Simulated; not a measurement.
## Geometry relaxation of AlH4ClO (part 1 of 2)

The run: geometry relaxation of AlH4ClO. Method and program: RKS r2SCAN-D4/6-31G*.

The input holds or restrains some coordinates. It belongs to a series of runs on one base structure; here: pulled along the bonds that form and break, towards end A. Figures and captions count atoms from 1; the log counts them from 0 in places.

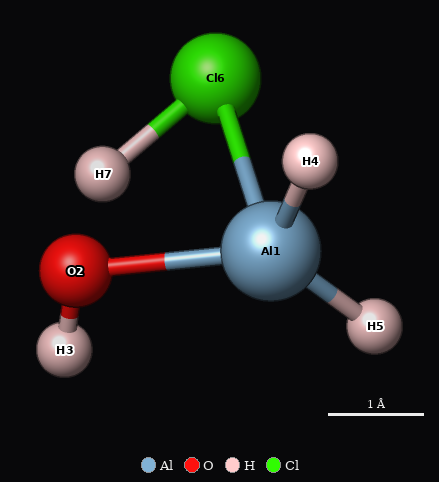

Fig. 1: The input geometry (ball-and-stick view, seen at a tilt; atoms are numbered from 1 in the order of the input). Sticks mark near contacts.

Results in brief

```json
{"quantity": "outcome", "value": "converged under the restraints of the input"}
{"quantity": "total energy", "value": "−21229.0147 eV"}
{"quantity": "mean-field energy", "value": "−21228.9897 eV"}
{"quantity": "largest force (length of the vector) at the end, held atoms and coordinates included", "value": "1.106 eV/Å"}
{"quantity": "hardware", "value": "1 thread of Arm Neoverse V1, 24 GiB of memory available, shared host"}
{"quantity": "wall time", "value": "36 s"}
{"quantity": "peak memory", "value": "0.14 GiB"}
```

The input
```yaml
crystal:
  periodic: [false, false, false]
  atoms:
    - { symbol: Al, position_ang: [0.0, 0.0, 0.0] }
    - { symbol: O, position_ang: [0.0, 0.0, 2.13] }
    - { symbol: H, position_ang: [-0.9095, -0.2814, 2.4671] }
    - { symbol: H, position_ang: [1.351, 0.0, -0.78] }
    - { symbol: H, position_ang: [-1.351, 0.0, -0.78] }
    - { symbol: Cl, position_ang: [0.1134, 2.3983, 0.7978] }
    - { symbol: H, position_ang: [0.0597, 1.263, 1.9417] }
basis:
  gaussian: { orbitals: "6-31G*" }
hamiltonian:
  xc: r2scan
  dispersion: d4
relax:
  f_tol: 0.15
  max_steps: 25
  restrain:
    - { distance: [0, 5], at: 3.43, k: 30.0 }
    - { distance: [6, 1], at: 2.21, k: 30.0 }
    - { distance: [0, 1], at: 1.78, k: 30.0 }
    - { distance: [6, 5], at: 1.37, k: 30.0 }
output:
  orbitals: {}
```

Launched with:
```bash
dft run input.yaml --threads 1 --pin off --max-ram 2048MiB --backend cpu --events-out ev --progress --plain --runs-dir out
```

Output
```
The last accepted step is kept in [file] (removed where the run ends without a failure and the disk answers)
Engine: dft, aarch64-unknown-linux-gnu
Functional definition: r2SCAN
  parameter k0 = 0.174
  parameter k1 = 0.065
  parameter a1 = 4.9479
  exchange = r2scan_x(k0 = k0, k1 = k1, a1 = a1)
  correlation = r2scan_c
754 factors; their error is unknown
mean field evaluation 1: about -21224.9513 eV, gradient 4.6e1 eV
mean field evaluation 2: about -21211.0579 eV, gradient 9.5e1 eV
mean field evaluation 4: about -21228.7820 eV, gradient 3.9e0 eV
mean field evaluation 8: about -21228.8278 eV, gradient 3.7e-2 eV
mean field evaluation 16: about -21228.8041 eV, gradient 1.9e-5 eV
mean field -21228.80409020 eV, -780.1441609147 hartree, gradient 1.9e-5 eV, S^2 0.000000; 0 other end points of the search recorded, 0 dependent functions left out
the calculation of the forces begins
reference -21228.80410262 eV, -780.1441613712 hartree; 21, 21 occupied and 40, 40 virtual orbitals, 754 factors
relax step   1: F+E_penalty+E_count = -21228.83025812 eV  Δ(F+E_penalty+E_count) = +0.000e0 eV  max|allowed force component| = 1.966e0 eV/Å  E_restraint = 27.88783113 eV  max|allowed force component, restraints' pulls added| = 3.116e1 eV/Å  Δτ_max = 0.0000 Å  (26 SCF iters, accepted)
  distance Al 0 - Cl 5 = 2.5301 Å
  distance H 6 - O 1 = 1.2784 Å
  distance Al 0 - O 1 = 2.1300 Å
  distance H 6 - Cl 5 = 1.6125 Å
these checks for a lower state are left out or cut short: starts, cluster_reference, orbital_swaps, neighbouring_geometries, increment
754 factors; their error is unknown
mean field -21228.43341019 eV, -780.1305386755 hartree, gradient 9.6e-6 eV, S^2 0.000000; 0 other end points of the search recorded, 0 dependent functions left out
the calculation of the forces begins
reference -21228.43342272 eV, -780.1305391358 hartree; 21, 21 occupied and 40, 40 virtual orbitals, 754 factors
relax step   2: F+E_penalty+E_count = -21228.45953812 eV  Δ(F+E_penalty+E_count) = +3.707e-1 eV  max|allowed force component| = 1.893e0 eV/Å  E_restraint = 11.60691033 eV  max|allowed force component, restraints' pulls added| = 2.204e1 eV/Å  Δτ_max = 0.1949 Å  (33 SCF iters, accepted)
  distance Al 0 - Cl 5 = 2.8753 Å
  distance H 6 - O 1 = 1.5845 Å
  distance Al 0 - O 1 = 2.0135 Å
  distance H 6 - Cl 5 = 1.5125 Å
these checks for a lower state are left out or cut short: starts, cluster_reference, orbital_swaps, neighbouring_geometries, increment
754 factors; their error is unknown
mean field evaluation 32: about -21228.5030 eV, gradient 1.1e-5 eV
mean field -21228.50300442 eV, -780.1330962163 hartree, gradient 1.1e-5 eV, S^2 0.000000; 0 other end points of the search recorded, 0 dependent functions left out
the calculation of the forces begins
reference -21228.50301700 eV, -780.1330966785 hartree; 21, 21 occupied and 40, 40 virtual orbitals, 754 factors
relax step   3: F+E_penalty+E_count = -21228.52891203 eV  Δ(F+E_penalty+E_count) = -6.937e-2 eV  max|allowed force component| = 1.445e0 eV/Å  E_restraint = 2.71640343 eV  max|allowed force component, restraints' pulls added| = 9.861e0 eV/Å  Δτ_max = 0.1948 Å  (32 SCF iters, accepted)
  distance Al 0 - Cl 5 = 3.1315 Å
  distance H 6 - O 1 = 1.9286 Å
  distance Al 0 - O 1 = 1.8901 Å
  distance H 6 - Cl 5 = 1.3958 Å
these checks for a lower state are left out or cut short: starts, cluster_reference, orbital_swaps, neighbouring_geometries, increment
754 factors; their error is unknown
mean field -21228.74061567 eV, -780.1418282687 hartree, gradient 4.8e-6 eV, S^2 0.000000; 0 other end points of the search recorded, 0 dependent functions left out
the calculation of the forces begins
reference -21228.74062843 eV, -780.1418287374 hartree; 21, 21 occupied and 40, 40 virtual orbitals, 754 factors
relax step   4: F+E_penalty+E_count = -21228.76620257 eV  Δ(F+E_penalty+E_count) = -2.373e-1 eV  max|allowed force component| = 1.289e0 eV/Å  E_restraint = 0.07380295 eV  max|allowed force component, restraints' pulls added| = 1.876e0 eV/Å  Δτ_max = 0.1942 Å  (32 SCF iters, accepted)
  distance Al 0 - Cl 5 = 3.3782 Å
  distance H 6 - O 1 = 2.2148 Å
  distance Al 0 - O 1 = 1.7618 Å
  distance H 6 - Cl 5 = 1.3266 Å
these checks for a lower state are left out or cut short: starts, cluster_reference, orbital_swaps, neighbouring_geometries, increment
754 factors; their error is unknown
mean field -21228.90305525 eV, -780.1477978130 hartree, gradient 2.2e-5 eV, S^2 0.000000; 0 other end points of the search recorded, 0 dependent functions left out
the calculation of the forces begins
reference -21228.90306833 eV, -780.1477982938 hartree; 21, 21 occupied and 40, 40 virtual orbitals, 754 factors
relax step   5: F+E_penalty+E_count = -21228.92808897 eV  Δ(F+E_penalty+E_count) = -1.619e-1 eV  max|allowed force component| = 1.348e0 eV/Å  E_restraint = 0.01345819 eV  max|allowed force component, restraints' pulls added| = 8.235e-1 eV/Å  Δτ_max = 0.1989 Å  (27 SCF iters, accepted)
  distance Al 0 - Cl 5 = 3.4063 Å
  distance H 6 - O 1 = 2.2122 Å
  distance Al 0 - O 1 = 1.7676 Å
  distance H 6 - Cl 5 = 1.3566 Å
these checks for a lower state are left out or cut short: starts, cluster_reference, orbital_swaps, neighbouring_geometries, increment
754 factors; their error is unknown
mean field -21228.97972169 eV, -780.1506152529 hartree, gradient 6.5e-6 eV, S^2 0.000000; 0 other end points of the search recorded, 0 dependent functions left out
the calculation of the forces begins
reference -21228.97973471 eV, -780.1506157312 hartree; 21, 21 occupied and 40, 40 virtual orbitals, 754 factors
relax step   6: F+E_penalty+E_count = -21229.00485703 eV  Δ(F+E_penalty+E_count) = -7.677e-2 eV  max|allowed force component| = 9.509e-1 eV/Å  E_restraint = 0.01916398 eV  max|allowed force component, restraints' pulls added| = 2.041e-1 eV/Å  Δτ_max = 0.2000 Å  (28 SCF iters, accepted)
  distance Al 0 - Cl 5 = 3.4286 Å
  distance H 6 - O 1 = 2.2037 Å
  distance Al 0 - O 1 = 1.7605 Å
  distance H 6 - Cl 5 = 1.3407 Å
these checks for a lower state are left out or cut short: starts, cluster_reference, orbital_swaps, neighbouring_geometries, increment
754 factors; their error is unknown
mean field -21228.98256909 eV, -780.1507198930 hartree, gradient 1.2e-5 eV, S^2 0.000000; 0 other end points of the search recorded, 0 dependent functions left out
the calculation of the forces begins
reference -21228.98258213 eV, -780.1507203722 hartree; 21, 21 occupied and 40, 40 virtual orbitals, 754 factors
relax step   7: F+E_penalty+E_count = -21229.00766019 eV  Δ(F+E_penalty+E_count) = -2.803e-3 eV  max|allowed force component| = 8.635e-1 eV/Å  E_restraint = 0.02298583 eV  max|allowed force component, restraints' pulls added| = 2.468e-1 eV/Å  Δτ_max = 0.1405 Å  (27 SCF iters, rejected (line search))
  distance Al 0 - Cl 5 = 3.4282 Å
  distance H 6 - O 1 = 2.2029 Å
  distance Al 0 - O 1 = 1.7596 Å
  distance H 6 - Cl 5 = 1.3374 Å
these checks for a lower state are left out or cut short: starts, cluster_reference, orbital_swaps, neighbouring_geometries, increment
754 factors; their error is unknown
mean field evaluation 64: about -21228.9860 eV, gradient 1.1e-1 eV
mean field -21228.98607804 eV, -780.1508488445 hartree, gradient 1.1e-5 eV, S^2 0.000000; 0 other end points of the search recorded, 0 dependent functions left out
the calculation of the forces begins
reference -21228.98609110 eV, -780.1508493244 hartree; 21, 21 occupied and 40, 40 virtual orbitals, 754 factors
relax step   8: F+E_penalty+E_count = -21229.01115114 eV  Δ(F+E_penalty+E_count) = -6.294e-3 eV  max|allowed force component| = 9.594e-1 eV/Å  E_restraint = 0.01883156 eV  max|allowed force component, restraints' pulls added| = 2.428e-1 eV/Å  Δτ_max = 0.0684 Å  (27 SCF iters, accepted)
  distance Al 0 - Cl 5 = 3.4269 Å
  distance H 6 - O 1 = 2.2018 Å
  distance Al 0 - O 1 = 1.7603 Å
  distance H 6 - Cl 5 = 1.3419 Å
these checks for a lower state are left out or cut short: starts, cluster_reference, orbital_swaps, neighbouring_geometries, increment
754 factors; their error is unknown
mean field -21228.98967998 eV, -780.1509812133 hartree, gradient 1.2e-5 eV, S^2 0.000000; 0 other end points of the search recorded, 0 dependent functions left out
the calculation of the forces begins
reference -21228.98969306 eV, -780.1509816941 hartree; 21, 21 occupied and 40, 40 virtual orbitals, 754 factors
relax step   9: F+E_penalty+E_count = -21229.01473671 eV  Δ(F+E_penalty+E_count) = -3.586e-3 eV  max|allowed force component| = 9.168e-1 eV/Å  E_restraint = 0.02125270 eV  max|allowed force component, restraints' pulls added| = 1.264e-1 eV/Å  Δτ_max = 0.0386 Å  (27 SCF iters, accepted)
```

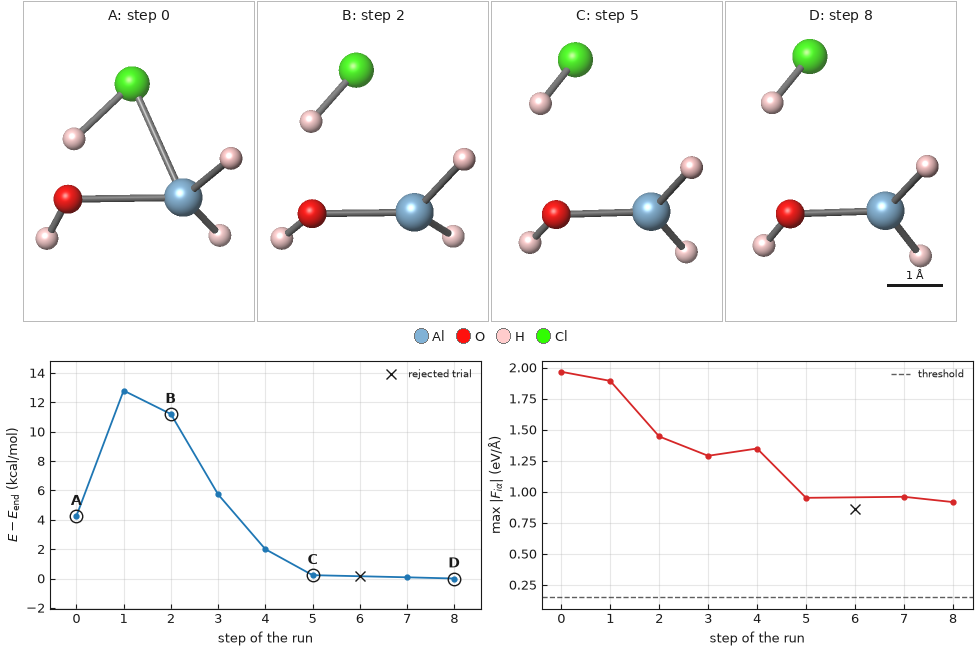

Fig. 2: Frames of the restrained relaxation (ball-and-stick view, seen on its broad side) above the curves, on which the letters mark them (the first geometry is step 0 here and step 1 in the log).

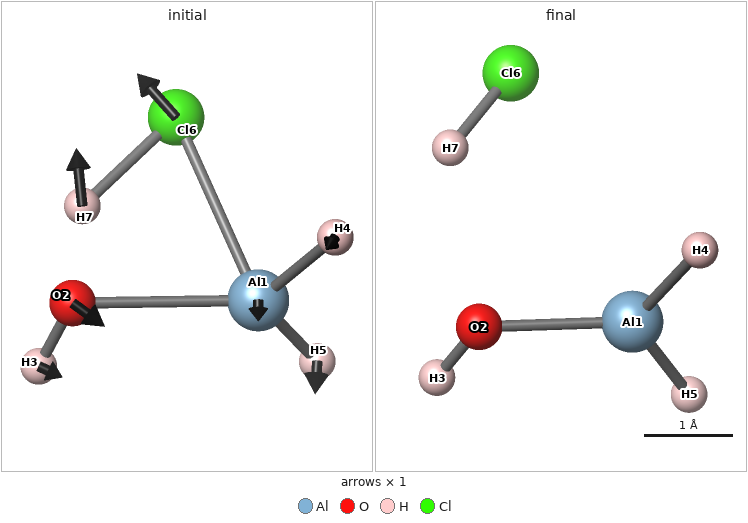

Fig. 3: Before (left) and after (right) the restrained relaxation, at one scale (ball-and-stick view, seen on its broad side). The black arrows give the displacements, at true length. Over 8 geometry steps the energy falls by 4.25 kcal/mol. Largest force component: 2 eV/Å at the start, 0.92 eV/Å at the end. The line search rejected the trial step at point 6 (counted from 0) and went back. The largest move after the best rigid fit is that of Cl6, 0.70 Å. Largest moves by element: Cl 0.70 Å, H 0.67 Å, O 0.46 Å, Al 0.25 Å. Among the contacts that change: Al1–Cl6 2.530 → 3.427 Å, Al1–O2 2.130 → 1.760 Å, Cl6–H7 1.613 → 1.339 Å, O2–H3 1.010 → 0.970 Å. Bonds break: Al1–Cl6 (2.53 → 3.43 Å). Among the angles that change: Al1–O2–H3 109.5° → 116.5°, H4–Al1–H5 120.0° → 126.7°, O2–Al1–H4 120.0° → 115.3°. (Atoms are counted from 1 in the order of the input.)
